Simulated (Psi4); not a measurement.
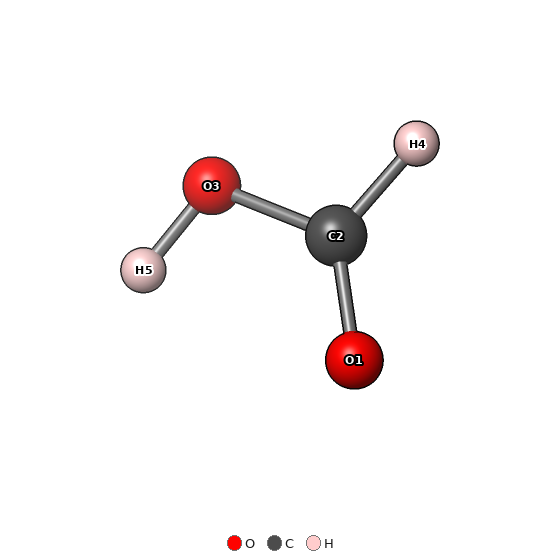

The molecule: CH₂O₂, SMILES O=CO.

Unscaled harmonic wavenumbers and double-harmonic intensities, BLYP/6-311G(d,p) (dispersion D3(BJ)) in Psi4 1.11, at a geometry relaxed at this level, isolated molecule. Lorentzian lines of 8 cm⁻¹ full width. Close modes add up in the curve.

Q: Predict the infrared spectrum.

A: The most intense lines lie at 1754.8 cm⁻¹ (292.2 km/mol), 1061.2 cm⁻¹ (231.4 km/mol) and 693.3 cm⁻¹ (133.1 km/mol). It has no imaginary mode, so it is a minimum.

| cm⁻¹ | km/mol |
| --- | --- |
| 605.7 | 39.5 |
| 693.3 | 133.1 |
| 1007.3 | 3.9 |
| 1061.2 | 231.4 |
| 1263.7 | 1.8 |
| 1366.8 | 2.0 |
| 1754.8 | 292.2 |
| 2949.1 | 61.0 |
| 3575.5 | 28.0 |

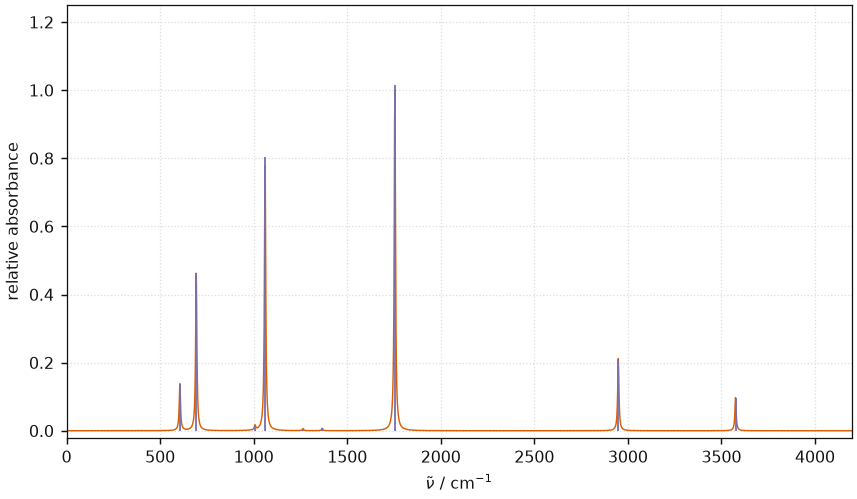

The Psi4 run behind this (5 atoms in its input) took 1.8 min on one thread of Intel Xeon Platinum 8259CL (Skylake/Cascade Lake). The host was shared, so the time is rough.
